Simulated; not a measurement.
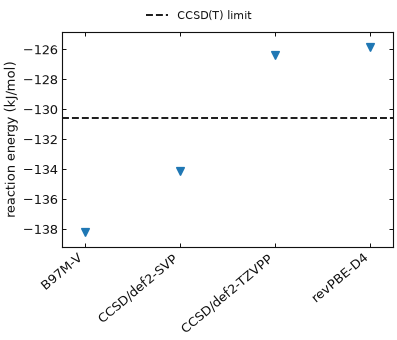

Electronic reaction energy of C₂H₈Sn (C[CH2][SnH3]) + HBr (Br) → SnH₃Br ([Br][SnH3]) + C₂H₆ (CC) (SMILES in brackets) at several levels (functionals in def2-TZVPP unless a basis is named), isolated molecules at PBE0-D4 triple-zeta geometries, minima by their frequencies, no zero-point or thermal terms. The line is frozen-core CCSD(T) at the basis limit (MP2 extrapolated from triple and quadruple zeta, plus CCSD(T) less MP2 in a smaller set). The distance of CCSD/def2-SVP and CCSD/def2-TZVPP to the limit includes basis error. Core potentials past Kr. The limit lies 7.9 kJ/mol from CCSD(T)/def2-TZVPP, so the line itself is uncertain by a part of that.

What range do the values span, the line included?

From −138.2 kJ/mol (B97M-V) to −125.8 kJ/mol (revPBE-D4).

Give the values.

```csv
level,kJ/mol,less CCSD(T) limit
B97M-V,−138.2,−7.6
CCSD/def2-SVP,−134.1,−3.6
CCSD/def2-TZVPP,−126.4,4.2
revPBE-D4,−125.8,4.8
CCSD(T) limit,−130.6,0.0
```

Known limits of this run: no scalar relativity up to krypton; outer-core shells are correlated without core-valence functions, which makes the correlated values less sure; spin-orbit coupling is left out, and with Sn it can shift these values.
